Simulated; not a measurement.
Single-point calculation, with input and output: BSiH$_{4}$OF

System: BSiH$_{4}$OF, SMILES FBO[SiH3].
Method: MP2/def2-SVP, RHF.

The geometry was optimised with PBE0/def2-SVP.

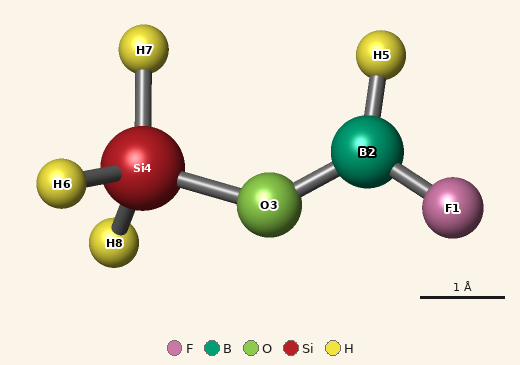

Fig. 1: The input geometry (ball-and-stick view, seen at a tilt; atoms are numbered from 1 in the order of the input).

Input:
```yaml
crystal:
  periodic: [false, false, false]
  atoms:
    - {symbol: F, position_ang: [-1.609350, -1.707617, 1.430267]}
    - {symbol: B, position_ang: [-0.693894, -0.796570, 1.141963]}
    - {symbol: O, position_ang: [-0.492026, -0.482458, -0.147547]}
    - {symbol: Si, position_ang: [0.526876, 0.579394, -0.954402]}
    - {symbol: H, position_ang: [-0.078521, -0.285785, 2.050294]}
    - {symbol: H, position_ang: [-0.317360, 1.539491, -1.715348]}
    - {symbol: H, position_ang: [1.383151, 1.309609, 0.025809]}
    - {symbol: H, position_ang: [1.373124, -0.213262, -1.886636]}
basis:
  gaussian: {orbitals: def2-SVP}
correlation: {method: mp2, frozen_orbitals: {B: 1, F: 1, H: 0, O: 1, Si: 5}}
total_charge: 0
```

Run on 1 thread of Intel Xeon (Granite Rapids), 32 GiB of memory available, shared host.

Launch command:
```bash
dft run in.yaml --threads 1 --pin off --max-ram 3480MiB --events-out events.jsonl --progress --plain --runs-dir runs
```

What the program printed:
```
Functional definition: HF
  name "HF"
  exchange = exact_x
  correlation = 0
766 factors; integrals over basis functions are off by at most 1.2e-3 eV
mean field evaluation 1: about -13334.7702 eV, gradient 3.6e1 eV
mean field evaluation 2: about -13334.8153 eV, gradient 3.6e1 eV
mean field evaluation 4: about -13337.5616 eV, gradient 2.8e0 eV
mean field evaluation 8: about -13337.5949 eV, gradient 2.1e-1 eV
mean field -13337.59503271 eV, -490.1475769055 hartree, gradient 2.2e-6 eV, S^2 0.000000; 0 other end points of the search recorded, 0 dependent functions left out
8 core orbitals not correlated: weight in the atoms' cores, before any rotation towards them, 1.000 or more for the frozen orbitals, at most 0.000 for the correlated occupied ones
reference -13337.59503271 eV, -490.1475769055 hartree; 12, 12 occupied and 60, 60 virtual orbitals, 766 factors
second order -14.92279972 eV of doubles, -0.00000000 eV of singles
Total energy: -13352.51783243 eV, -490.6959796802 hartree
```

Key numbers:

| quantity | value |
| --- | --- |
| outcome | converged |
| total energy | −490.695980 hartree |
| SCF energy | −490.147577 hartree |
| MP2 energy | −490.695980 hartree |
| correlation energy | −0.548403 hartree |
| basis functions | 80 |
| SCF solution under orbital rotations | stable |
| wall time | 0.62 s |
| peak memory | 0.13 GiB |
